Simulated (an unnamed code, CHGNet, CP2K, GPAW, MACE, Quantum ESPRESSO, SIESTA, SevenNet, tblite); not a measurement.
**Running twisted Janus MoSSe bilayer, 87.80° (78 atoms) with CP2K**

Wanted: CP2K inputs and outputs for twisted Janus MoSSe bilayer, 87.80° (78 atoms), checked against a plane-wave reference.

Method: the method is named at each step, in CP2K 2026.2.

### Step 1. The structure

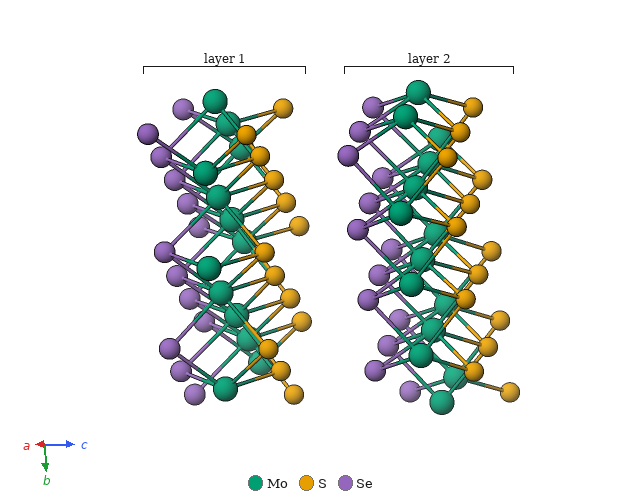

The starting structure, seen from the side, with the c axis across the page (molybdenum teal, sulfur orange, selenium purple). Some periodic images of atoms are drawn too.

The cell holds 78 atoms: 26 Mo, 26 S and 26 Se. Its edges and angles: a = 11.610 Å, b = 11.610 Å, c = 21.660 Å, α = 90.0°, β = 90.0°, γ = 120.0°. It derives from MoSeS (Janus MoSSe). Janus MoSSe (a = 3.22 Å) under Janus MoSSe (a = 3.22 Å), bilayer, commensurate cell of 13 unit cells a layer, twist 87.80 deg; facing planes 3.2 Å apart; 12 Å of vacuum; layers as built, displaced by a Gaussian of 0.01 Å. Then every atom was moved at random, 0.02 Å r.m.s. a Cartesian component. Regions: layer 1, 39 atoms (13 Mo, 13 S and 13 Se); layer 2, 39 atoms (13 Mo, 13 S and 13 Se). Vacuum lies along c.

The yardstick, on the same geometry:

| Quantity | Value |
| --- | --- |
| method | Kohn-Sham DFT, PBE, SSSP efficiency 1.3.0 pseudopotentials, plane waves (Quantum ESPRESSO 7.5); sssp-pbe-1.3.0-efficiency, cutoffs 45/360 Ry, Γ point |
| r.m.s. force component | 0.451 eV/Å |
| longest force | 1.866 eV/Å |
| gap (highest filled to lowest empty level) | 1.135 eV |
| time | 38 min on 1 thread of Arm Neoverse V1, shared host |
| CPU time | 38 min |

### Step 2. PBE, DZVP-MOLOPT-SR, 600/50 Ry, diagonalisation

Method: Kohn-Sham DFT, PBE, GTH-PBE pseudopotentials, Gaussian and plane waves, DZVP-MOLOPT-SR-GTH, diagonalisation.

The input, input.inp:

```
&GLOBAL
  PROJECT cell
  RUN_TYPE ENERGY_FORCE
  PRINT_LEVEL LOW
&END GLOBAL
&FORCE_EVAL
  METHOD QS
  &DFT
    BASIS_SET_FILE_NAME BASIS_MOLOPT
    POTENTIAL_FILE_NAME GTH_POTENTIALS
    &MGRID
      CUTOFF 600
      REL_CUTOFF 50
      NGRIDS 5
    &END MGRID
    &QS
      EPS_DEFAULT 1.0E-12
    &END QS
    &SCF
      SCF_GUESS ATOMIC
      EPS_SCF 5.0E-06
      MAX_SCF 200
      ADDED_MOS 14
      &DIAGONALIZATION
        ALGORITHM STANDARD
      &END DIAGONALIZATION
      &SMEAR ON
        METHOD FERMI_DIRAC
        ELECTRONIC_TEMPERATURE [K] 580
      &END SMEAR
      &MIXING
        METHOD BROYDEN_MIXING
        ALPHA 0.2
        NBROYDEN 12
        BETA 0.05
      &END MIXING
      &PRINT
        &RESTART OFF
        &END RESTART
      &END PRINT
    &END SCF
    &XC
      &XC_FUNCTIONAL PBE
      &END XC_FUNCTIONAL
    &END XC
    &PRINT
      &MULLIKEN ON
      &END MULLIKEN
      &HIRSHFELD ON
        SHAPE_FUNCTION DENSITY
      &END HIRSHFELD
      &MO ON
        EIGENVALUES T
        OCCUPATION_NUMBERS T
        MO_INDEX_RANGE 327 350
        &EACH
          QS_SCF 0
        &END EACH
        ADD_LAST NUMERIC
      &END MO
    &END PRINT
  &END DFT
  &SUBSYS
    &CELL
      A 11.60990 0.00000 0.00000
      B -5.80495 10.05447 0.00000
      C 0.00000 0.00000 21.66000
    &END CELL
    &COORD
      SCALED
      Mo 0.12845 0.18105 0.35639
      S 0.18023 0.05365 0.42721
      Se 0.17859 0.05693 0.27689
      Mo 0.20275 0.48291 0.35538
      S 0.25298 0.35678 0.42586
      Se 0.25631 0.36057 0.27833
      Mo 0.28350 0.79606 0.35677
      S 0.33404 0.66486 0.42707
      Se 0.33379 0.66660 0.27620
      Mo 0.35819 0.10158 0.35553
      S 0.40671 0.97418 0.42692
      Se 0.41153 0.97448 0.27831
      Mo 0.43308 0.40919 0.35550
      S 0.48728 0.28099 0.42715
      Se 0.48607 0.28112 0.27801
      Mo 0.51302 0.71748 0.35750
      S 0.56600 0.58884 0.42311
      Se 0.56349 0.58999 0.27598
      Mo 0.58808 0.02624 0.35496
      S 0.63660 0.89505 0.42613
      Se 0.64014 0.89678 0.27658
      Mo 0.66701 0.33452 0.35464
      S 0.71968 0.20147 0.42555
      Se 0.71671 0.20483 0.27674
      Mo 0.74706 0.64205 0.35324
      S 0.78926 0.51116 0.42637
      Se 0.79455 0.51037 0.27659
      Mo 0.82253 0.95149 0.35430
      S 0.87444 0.82194 0.42719
      Se 0.87486 0.82124 0.27883
      Mo 0.89659 0.25426 0.35438
      S 0.95040 0.13005 0.42398
      Se 0.94783 0.12759 0.27599
      Mo 0.97268 0.56057 0.35394
      S 0.02169 0.43500 0.42660
      Se 0.02434 0.43932 0.27633
      Mo 0.05233 0.87508 0.35530
      S 0.10308 0.74253 0.42525
      Se 0.10330 0.74250 0.27877
      Mo 0.83617 0.84216 0.65308
      S 0.78713 0.66079 0.72289
      Se 0.78853 0.66373 0.57670
      Mo 0.91590 0.61178 0.65259
      S 0.86303 0.42660 0.72308
      Se 0.86494 0.43599 0.57454
      Mo 0.14940 0.92047 0.65367
      S 0.09579 0.73816 0.72279
      Se 0.09753 0.73644 0.57199
      Mo 0.76135 0.07234 0.65175
      S 0.71350 0.89544 0.72182
      Se 0.71048 0.89288 0.57345
      Mo 0.99541 0.38125 0.65040
      S 0.93990 0.20255 0.72287
      Se 0.93756 0.19681 0.57379
      Mo 0.22518 0.68634 0.65365
      S 0.17106 0.51344 0.72326
[... 18 atom lines left out ...]
      Se 0.55962 0.35479 0.57339
      Mo 0.68737 0.30246 0.65336
      S 0.63720 0.12409 0.72317
      Se 0.63344 0.12298 0.57226
    &END COORD
    &KIND Mo
      BASIS_SET DZVP-MOLOPT-SR-GTH-q14
      POTENTIAL GTH-PBE-q14
    &END KIND
    &KIND S
      BASIS_SET DZVP-MOLOPT-SR-GTH-q6
      POTENTIAL GTH-PBE-q6
    &END KIND
    &KIND Se
      BASIS_SET DZVP-MOLOPT-SR-GTH-q6
      POTENTIAL GTH-PBE-q6
    &END KIND
  &END SUBSYS
  &PRINT
    &FORCES ON
    &END FORCES
  &END PRINT
&END FORCE_EVAL
```

On the command line:

```
> OMP_NUM_THREADS=2 cp2k.psmp -i input.inp > output.txt
```

Numbers of over 12 decimals in the logs are rounded to 6 here.

Output:

```text
CP2K| version string:                                       CP2K version 2026.2
 CP2K| Input file name                                                 input.inp
 GLOBAL| Basis set file name                                        BASIS_MOLOPT
 GLOBAL| Potential file name                                      GTH_POTENTIALS
 GLOBAL| Run type                                                   ENERGY_FORCE
 GLOBAL| Total number of message passing processes                             1
 GLOBAL| Number of threads for this process                                    2
 TOTAL NUMBERS AND MAXIMUM NUMBERS
  Total number of            - Atomic kinds:                                   3
                             - Atoms:                                         78
                             - Shell sets:                                    78
                             - Shells:                                       468
                             - Primitive Cartesian functions:                390
                             - Cartesian basis functions:                   1534
                             - Spherical basis functions:                   1352
  Maximum angular momentum of- Orbital basis functions:                        3
                             - Local part of the GTH pseudopotential:          2
                             - Non-local part of the GTH pseudopotential:      4
 SCF PARAMETERS         Density guess:                                    ATOMIC
                        max_scf:                                             200
                        eps_scf:                                        5.00E-06
                        added MOs                                        14    0
                        Mixing method:                            BROYDEN_MIXING
                                                charge density mixing in g-space
                        Smear method:                                FERMI_DIRAC
                        Electronic temperature [K]:                        580.0
                        Electronic temperature [a.u.]:                  1.84E-03
                        Accuracy threshold:                             1.00E-10
 Extrapolation method: initial_guess
 Number of electrons:                                                        676
 Number of occupied orbitals:                                                338
 Number of molecular orbitals:                                               352
 Number of orbital functions:                                               1352
 Number of independent orbital functions:                                   1352
 SCF WAVEFUNCTION OPTIMIZATION
  Step     Update method      Convergence         Total energy    Change
     1 NoMix/Diag. 0.20E+00    0.90774522     -2295.8999040072 -2.30E+03
 *** the last MO => Add more MOs for proper smearing.                   ***
     2 Broy./Diag. 0.20E+00    0.29073972     -2330.5728079196 -3.47E+01
 *** the last MO => Add more MOs for proper smearing.                   ***
     3 Broy./Diag. 0.20E+00    0.11557056     -2290.7734093759  3.98E+01
 *** the last MO => Add more MOs for proper smearing.                   ***
     4 Broy./Diag. 0.20E+00    0.07489564     -2293.8323924260 -3.06E+00
[...]
*** the last MO => Add more MOs for proper smearing.                   ***
    20 Broy./Diag. 0.20E+00    0.00001173     -2286.9286745708  7.56E-05
 *** the last MO => Add more MOs for proper smearing.                   ***
    21 Broy./Diag. 0.20E+00    0.00000475     -2286.9286806855 -6.11E-06
  *** SCF run converged in    21 steps ***
  Electronic density on regular grids:       -676.0000000000        0.0000000000
  Core density on regular grids:              675.9999999993       -0.0000000007
  Total charge density on r-space grids:       -0.0000000007
  Total charge density g-space grids:          -0.0000000007
  Overlap energy of the core charge distribution:               1.76056e-09
  Self energy of the core charge distribution:              -4489.546605
  Core Hamiltonian energy:                                   1013.298678
  Hartree energy:                                            1508.589314
  Exchange-correlation energy:                               -319.270065
  Electronic entropic energy:                                  -2.71475e-06
  Fermi energy:                                                 0.124563
  Total energy:                                             -2286.928681
  Total energy (extrapolated to T->0):                      -2286.928679
 MO| EIGENVALUES AND OCCUPATION NUMBERS
 MO|
 MO|  Index      Eigenvalue [a.u.]        Eigenvalue [eV]             Occupation
 MO|    327               0.073540               2.001126               2.000000
 MO|    328               0.074352               2.023220               2.000000
 MO|    329               0.075019               2.041379               2.000000
[...]
MO|    349               0.156443               4.257023               0.000000
 MO|    350               0.156869               4.268615               0.000000
 MO| Sum:                                                             676.000000
 MO| E(Fermi):            0.124563 a.u.          3.389526 eV
 !-----------------------------------------------------------------------------!
                     Mulliken Population Analysis
 #  Atom  Element  Kind  Atomic population                           Net charge
       1     Mo       1         14.545883                             -0.545883
       2     S        2          5.606751                              0.393249
       3     Se       3          5.895118                              0.104882
[...]
77     S        2          5.642312                              0.357688
      78     Se       3          5.905475                              0.094525
 # Total charge                            676.000000                 -0.000000
 !-----------------------------------------------------------------------------!
 !-----------------------------------------------------------------------------!
                           Hirshfeld Charges
  #Atom  Element  Kind  Ref Charge     Population                    Net charge
      1       Mo     1      14.000         13.805                         0.195
      2       S      2       6.000          6.120                        -0.120
      3       Se     3       6.000          6.074                        -0.074
[...]
77       S      2       6.000          6.124                        -0.124
     78       Se     3       6.000          6.071                        -0.071
  Total Charge                                                            0.001
 !-----------------------------------------------------------------------------!
 ENERGY| Total FORCE_EVAL ( QS ) energy [hartree]          -2286.928791
 FORCES| Atomic forces [hartree/bohr]
 FORCES|   Atom     x               y               z               |f|
 FORCES|      1 -7.76808642E-04 -3.56722171E-03 -9.49698422E-03   1.01745374E-02
 FORCES|      2  1.02247379E-03 -2.36670334E-03 -2.98070982E-03   3.94098571E-03
 FORCES|      3  8.82113758E-03 -8.15508752E-03 -7.51037085E-03   1.41676953E-02
[...]
FORCES|     77 -5.05563334E-03 -2.29295411E-03  6.13566145E-03   8.27426181E-03
 FORCES|     78  3.64416496E-04  3.43344858E-03  2.50433294E-03   4.26533140E-03
 FORCES| Sum     1.83165360E-07 -3.20705584E-06  4.45806747E-06
 FORCES| Total atomic force                                       5.49482686E-06
```

Banners, paths, timers and routine set-up lines are dropped from the logs unmarked, and long logs keep their key lines alone; longer cuts are marked.

Numbers from this run, and their distance from the reference:

| Property | Result |
| --- | --- |
| r.m.s. force component | 0.48 eV/Å |
| r.m.s. difference of force components | 62.08 meV/Å |
| longest difference of force vectors | 172.6 meV/Å |
| force difference over r.m.s. force | 13.77 % |
| slope of forces against the reference's | 1.057 |
| correlation of force components | 0.993 |
| gap (highest filled to lowest empty level) | 1.095 eV |
| gap difference | -0.0408 eV |

Length of the force difference by element (eV/Å):

| element | atoms | mean | most |
| --- | --- | --- | --- |
| Mo | 26 | 0.094 | 0.17 |
| S | 26 | 0.052 | 0.086 |
| Se | 26 | 0.14 | 0.17 |

Levels nearest the highest filled one (eV from it): -0.87, -0.85, -0.83, -0.81, -0.60, -0.49, -0.49, -0.47, -0.45, -0.42, -0.39, 0.00, 1.09, 1.11, 1.13, 1.15, 1.16, 1.20, 1.32, 1.35, 1.37, 1.38, 1.39, 1.40.

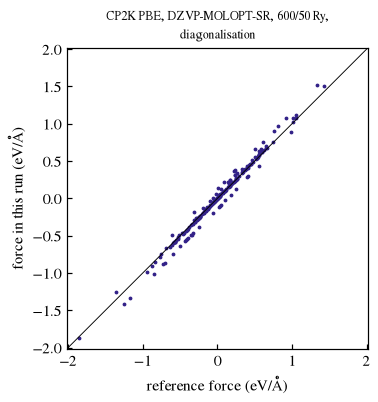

Force components against those of the reference; the line marks equality.

The surroundings of Mo70, which bears the longest force, nearest first, numbered as they follow in the input and with coordinates relative to it.

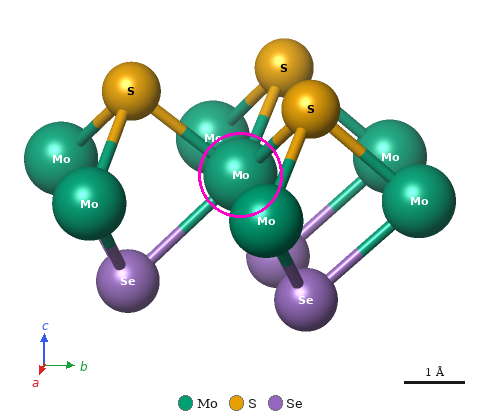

The atoms of the table, within 3.3 Å (arrows a, b, c point along x, y, z); some may hide others; the central atom is ringed.

| atom | x | y | z | distance (Å) | bonds | Hirshfeld charge (e) | Fx | Fy | Fz (eV/Å) |
| --- | --- | --- | --- | --- | --- | --- | --- | --- | --- |
| Mo70 | 0.00 | 0.00 | 0.00 | 0.00 | 6 | 0.20 | 0.01 | -0.17 | -1.87 |
| S65 | -1.74 | 0.53 | 1.47 | 2.34 | 3 | -0.13 | -0.98 | -0.25 | 0.24 |
| S71 | 0.41 | -1.82 | 1.45 | 2.37 | 3 | -0.13 | 0.58 | 0.02 | 0.64 |
| S74 | 1.34 | 1.28 | 1.48 | 2.37 | 3 | -0.12 | 0.27 | 0.21 | 0.05 |
| Se75 | 1.36 | 1.27 | -1.78 | 2.57 | 3 | -0.07 | -0.16 | -0.13 | 0.28 |
| Se72 | 0.44 | -1.82 | -1.79 | 2.59 | 3 | -0.07 | -0.01 | 0.19 | 0.44 |
| Se66 | -1.83 | 0.48 | -1.78 | 2.60 | 3 | -0.07 | 0.63 | 0.02 | 0.05 |
| Mo64 | -2.24 | 2.29 | -0.09 | 3.21 | 6 | 0.20 | -0.39 | 0.40 | 0.56 |
| Mo73 | 0.90 | 3.09 | -0.12 | 3.22 | 6 | 0.20 | -0.54 | -0.55 | 1.51 |
| Mo46 | -0.88 | -3.10 | -0.04 | 3.22 | 6 | 0.20 | -0.34 | -0.62 | -0.67 |
| Mo58 | 2.25 | -2.32 | -0.08 | 3.23 | 6 | 0.20 | -0.59 | -0.23 | 0.21 |
| Mo76 | 3.14 | 0.74 | -0.05 | 3.23 | 6 | 0.20 | -0.56 | -0.07 | -0.49 |
| Mo61 | -3.16 | -0.77 | -0.10 | 3.25 | 6 | 0.20 | 0.53 | -0.42 | 1.12 |

Forces lie 14 % from the reference's.

(Continued in part 2 of 2.)

[Also dropped from logs without a mark: logging warnings of Python, and SIESTA's first energy breakdown and zero terms.]

[Logs are printed without paths, hosts, clocks, repeated set-up lines and the standing remarks that a program may print on its own settings, such as how far it seeks lower states.]

[Hosts, paths, dates, database ids (printed as entryN), source tags and the programs' standing remarks are cut or masked in the printed files.]
